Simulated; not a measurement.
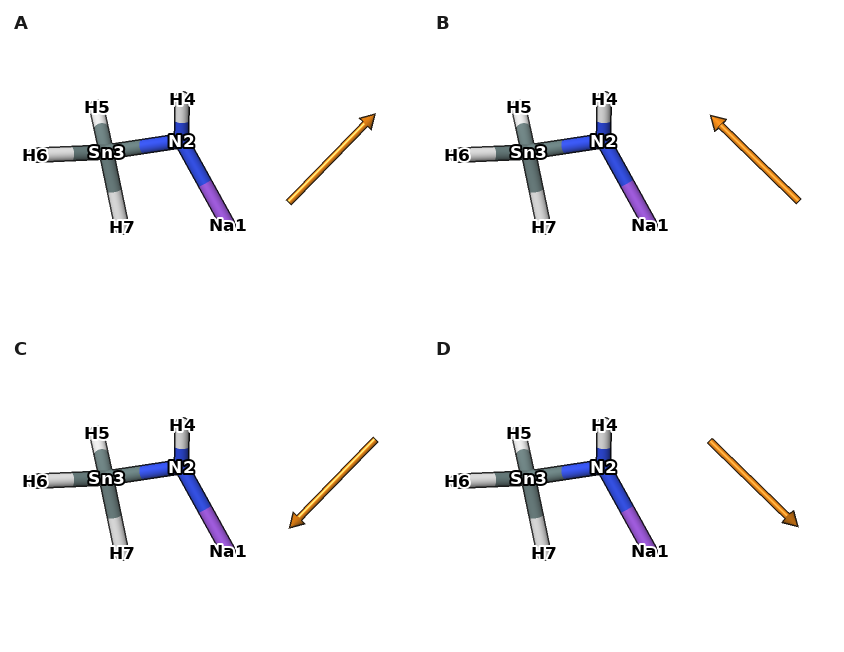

The same molecule four times, each with an arrow. The geometry was computed by an optimisation with PBE0-D4/def2-TZVP. No frequency run is at hand to confirm it as a minimum. Level of theory: RKS PBE0-D4/def2-TZVP, core potentials on Sn.

> Which arrow points along the dipole moment, from the negative to the positive end?

D. The dipole moment is 6.56 D; it points from the side of H5, H6 to the side of Na1 (the outermost atoms at the two ends).

Timing: the PBE0-D4/def2-TZVP run behind this (7 atoms in its input) took 25 s (wall time) on 2 threads of Intel Xeon Platinum 8259CL. The host was shared, and the program was a development build.
